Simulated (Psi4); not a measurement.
# HF/6-31G(d) (spherical functions) run of C4H10S (diethyl sulfide)

Aim: the energy change on altering one bond length of C4H10S (diethyl sulfide) at HF/6-31G* (spherical functions), from 2 runs. 

The results are computed with Psi4 1.11.

1 further run of the same task is left out (set aside as unsound or not needed).

## 1. The molecule

C4H10S has 15 atoms, charge 0, and is taken as a singlet. As SMILES, `CCSCC`. The coordinates come from a PBE0-D4/def2-TZVP relaxation. This is one conformer, not always the lowest.

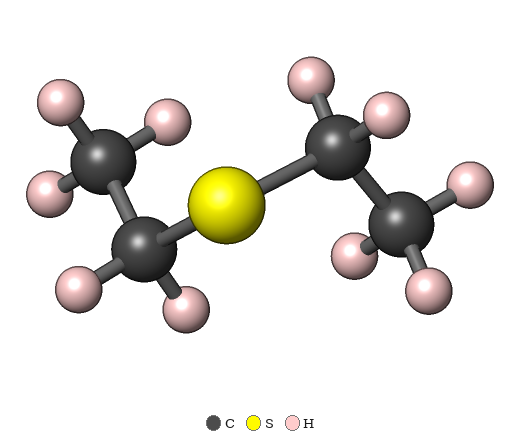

Viewed from a chosen angle; carbon dark grey, sulfur yellow, hydrogen pink.

## 2. A single-point energy at HF/6-31G(d) (spherical functions)

Input file c4h10s.xyz:

```xyz
15
C4H10S
C     -1.973500     0.077200    -0.225200
C     -0.909300    -0.781100    -0.878900
S      0.234800    -1.576900     0.269900
C      1.046600    -0.160100     1.041900
C      1.852100     0.706000     0.094600
H     -2.543000    -0.499300     0.506200
H     -2.666800     0.464900    -0.977100
H     -1.537200     0.936200     0.289400
H     -1.365700    -1.620400    -1.409900
H     -0.344200    -0.212900    -1.622000
H      0.307100     0.431800     1.587200
H      1.697200    -0.614700     1.793500
H      2.597900     0.111800    -0.436800
H      1.214400     1.189000    -0.649100
H      2.367900     1.497700     0.645600
```

Input file run.py:

```python
import psi4

psi4.set_memory('1600 MB')
psi4.set_num_threads(1)
psi4.set_output_file('output.dat', False)

with open('c4h10s.xyz') as f:
    atoms = ''.join(f.readlines()[2:])
m = psi4.geometry('0 1\n' + atoms + 'symmetry c1')

psi4.set_options({
    'basis': '6-31G*',
    'puream': True,
    'e_convergence': 1e-09,
    'd_convergence': 1e-08,
    'scf_type': 'pk',
})

energy_value, wavefunction = psi4.energy("scf", return_wfn=True)
print(f'total energy {energy_value:.8f} hartree = {energy_value * 27.211386:.5f} eV')
```

Command:

```bash
$ python run.py
```

output.dat:

```text
[...]
  Running in c1 symmetry.
[...]
  Nuclear repulsion =  240.363205626607254
[...]
  Multiplicity = 1
[...]
  Nalpha       = 25
  Nbeta        = 25
[...]
    Number of basis functions: 94
[...]
   @RHF iter   1:  -554.69382963541204   -6.64586e-01   4.06107e-03 ADIIS/DIIS
[...]
   @RHF iter  12:  -554.80081890664644   -3.06954e-12   2.92469e-09 DIIS
[...]
    Orbital Energies [Eh]
    ---------------------
    Doubly Occupied:
       1A    -91.916971     2A    -11.249756     3A    -11.249729
       4A    -11.219476     5A    -11.219471     6A     -8.933083
       7A     -6.615334     8A     -6.613784     9A     -6.611862
      10A     -1.091564    11A     -1.030744    12A     -0.931873
      13A     -0.858401    14A     -0.767396    15A     -0.642391
      16A     -0.627266    17A     -0.580394    18A     -0.574552
      19A     -0.548096    20A     -0.530503    21A     -0.514013
      22A     -0.501085    23A     -0.460383    24A     -0.415950
      25A     -0.330865
[...]
  @RHF Final Energy:  -554.80081890664644
   => Energetics <=
    Nuclear Repulsion Energy =            240.3632056266072539
    One-Electron Energy =               -1238.2581698884146135
    Two-Electron Energy =                 443.0941453551608902
    Total Energy =                       -554.8008189066464411
[...]
 Multipole Moments:
 ------------------------------------------------------------------------------------
     Multipole            Electronic (a.u.)      Nuclear  (a.u.)        Total (a.u.)
 ------------------------------------------------------------------------------------
 L = 1.  Multiply by 2.5417464519 to convert [e a0] to [Debye]
 Dipole X            :          0.9180314           -1.0241502           -0.1061189
 Dipole Y            :         -6.1149645            6.8213404            0.7063759
 Dipole Z            :          1.0412135           -1.1615518           -0.1203382
 Magnitude           :                                                    0.7243682
[...]
```

The script printed:

```text
total energy -554.80081891 hartree = -15096.89924 eV
```

Wall time 3.6 s (1 thread of Intel Xeon 6975P-C (Granite Rapids), shared host); peak memory 0.34 GiB.

## 3. The distorted shape: energy and forces at HF/6-31G(d) (spherical functions)

Input file c4h10s.xyz:

```xyz
15
C4H10S
C     -2.292790     0.334714    -0.029072
C     -0.909300    -0.781100    -0.878900
S      0.234800    -1.576900     0.269900
C      1.046600    -0.160100     1.041900
C      1.852100     0.706000     0.094600
H     -2.862290    -0.241786     0.702328
H     -2.986090     0.722414    -0.780972
H     -1.856490     1.193714     0.485528
H     -1.365700    -1.620400    -1.409900
H     -0.344200    -0.212900    -1.622000
H      0.307100     0.431800     1.587200
H      1.697200    -0.614700     1.793500
H      2.597900     0.111800    -0.436800
H      1.214400     1.189000    -0.649100
H      2.367900     1.497700     0.645600
```

Input file run_ase.py:

```python
import numpy as np
from ase.calculators.psi4 import Psi4
from ase.io import read

a = read('c4h10s.xyz')
calc = Psi4(atoms=a, method='hf', basis='6-31G*', memory='1600MB', num_threads=1, charge=0, multiplicity=1, label='calc', reference='rhf')
calc.psi4.set_options({'puream': True, 'e_convergence': 1e-09, 'd_convergence': 1e-08, 'scf_type': 'pk'})
a.calc = calc

forces = a.get_forces()
print(f'energy: {a.get_potential_energy():.6f} eV')
print('forces / eV A^-1')
print(np.round(forces, 5))
```

Command:

```bash
$ python run_ase.py
```

calc.dat (excerpt; [...] marks lines left out):

```text
[...]
  Running in c1 symmetry.
[...]
  Nuclear repulsion =  231.644771597010049
[...]
  Multiplicity = 1
[...]
  Nalpha       = 25
  Nbeta        = 25
[...]
    Number of basis functions: 94
[...]
   @RHF iter   1:  -554.64506726210914   -1.15524e+00   3.82085e-03 DIIS/ADIIS
[...]
   @RHF iter  12:  -554.74264387429014   -2.14868e-11   8.48084e-09 DIIS
[...]
  @RHF Final Energy:  -554.74264387429014
   => Energetics <=
    Nuclear Repulsion Energy =            231.6447715970100489
    One-Electron Energy =               -1220.8478973853757452
    Two-Electron Energy =                 434.4604819140755581
    Total Energy =                       -554.7426438742901382
[...]
 Multipole Moments:
 ------------------------------------------------------------------------------------
     Multipole            Electronic (a.u.)      Nuclear  (a.u.)        Total (a.u.)
 ------------------------------------------------------------------------------------
 L = 1.  Multiply by 2.5417464519 to convert [e a0] to [Debye]
 Dipole X            :          1.3375461           -1.4213425           -0.0837964
 Dipole Y            :         -6.4397886            7.1416842            0.7018956
 Dipole Z            :          0.8472476           -0.9175713           -0.0703237
 Magnitude           :                                                    0.7103694
[...]
  -Total Gradient:
     Atom            X                  Y                   Z
    ------   -----------------  -----------------  -----------------
       1       -0.041139056500     0.032698519294     0.029031334101
       2        0.045481720036    -0.033066330306    -0.025617756343
       3        0.008614444218    -0.003788761455     0.000414897683
       4       -0.000009362182     0.001494227441    -0.013781722579
       5       -0.005551922417    -0.006527303997     0.006634525014
       6       -0.010052057271     0.004759194132     0.007705140254
       7       -0.009816714692     0.008049564832     0.001093806316
       8       -0.006413442735     0.009401144565     0.006450333281
       9        0.007249957262    -0.011328547071    -0.006611298957
      10        0.011678718500    -0.003940546594    -0.009217534936
      11       -0.004178995416     0.003714749579     0.004194625640
      12        0.002450185847    -0.004117692652     0.003949858153
[...]
```

The script printed:

```text
energy: -15095.316227 eV
forces / eV A^-1
[[ 2.11546e+00 -1.68143e+00 -1.49285e+00]
 [-2.33876e+00  1.70034e+00  1.31732e+00]
 [-4.42970e-01  1.94830e-01 -2.13300e-02]
 [ 4.80000e-04 -7.68400e-02  7.08680e-01]
 [ 2.85490e-01  3.35650e-01 -3.41160e-01]
 [ 5.16900e-01 -2.44730e-01 -3.96210e-01]
 [ 5.04800e-01 -4.13930e-01 -5.62500e-02]
 [ 3.29790e-01 -4.83430e-01 -3.31690e-01]
 [-3.72810e-01  5.82540e-01  3.39970e-01]
 [-6.00540e-01  2.02630e-01  4.73980e-01]
 [ 2.14890e-01 -1.91020e-01 -2.15700e-01]
 [-1.25990e-01  2.11740e-01 -2.03110e-01]
 [-1.58050e-01  1.72100e-01  1.37610e-01]
 [ 1.87720e-01 -1.03660e-01  2.08170e-01]
 [-1.16400e-01 -2.04800e-01 -1.27430e-01]]
```

Wall time 7.5 s (1 thread of Intel Xeon 6975P-C (Granite Rapids), shared host); peak memory 0.35 GiB.

## 4. Summary of results

At HF/6-31G* (spherical functions):

| quantity | value |
| --- | --- |
| first shape: total energy | -554.80082 Eh |
| first shape: dipole moment | 1.84 D |
| first shape: HOMO energy | -9.00 eV |
| first shape: LUMO energy | 5.55 eV |
| first shape: HOMO–LUMO gap | 14.55 eV |
| distorted shape: total energy | -554.74264 Eh |
| distorted shape: dipole moment | 1.81 D |
| distorted shape: HOMO energy | -8.78 eV |
| distorted shape: LUMO energy | 4.95 eV |
| distorted shape: HOMO–LUMO gap | 13.73 eV |
| distorted shape: largest force on an atom | 3.177 eV/Å |
| energy change with the C1–C2 bond stretched from 1.515 to 1.970 Å | 1.583 eV |

What this shows: With the C1–C2 bond stretched from 1.515 to 1.970 Å the energy rises by 1.58 eV (153 kJ/mol). The first shape isn't relaxed at this level, so the change isn't measured from a minimum.
